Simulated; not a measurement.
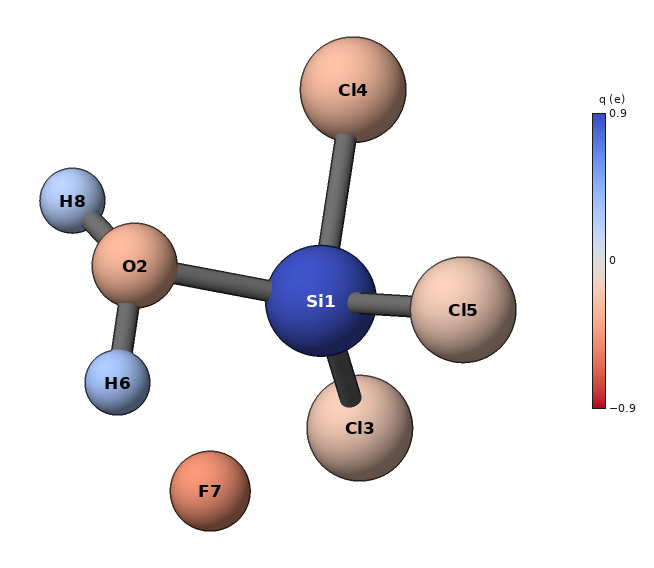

Atoms are coloured by their Mulliken charges. Geometry: start. Properties computed with RKS PBE0-D4/def2-SVP.

Question: Which atom carries the highest charge (most positive or least negative)?

Answer: Si1 (0.88 e).

Question: And the lowest?

Answer: F7 (−0.47 e).

Give the Mulliken charges atom by atom.

```json
{"atom": "Si1", "value (e)": "0.88"}
{"atom": "O2", "value (e)": "−0.31"}
{"atom": "Cl3", "value (e)": "−0.19"}
{"atom": "Cl4", "value (e)": "−0.28"}
{"atom": "Cl5", "value (e)": "−0.18"}
{"atom": "H6", "value (e)": "0.30"}
{"atom": "F7", "value (e)": "−0.47"}
{"atom": "H8", "value (e)": "0.24"}
```

Mulliken values depend strongly on the basis set and can even reverse the polarity of a bond.

Timing: the PBE0-D4/def2-SVP run behind this (8 atoms in its input) needed 65 s of wall time on 8 threads of Intel Xeon at 2.5 GHz. The host was shared, and the program was a development build.
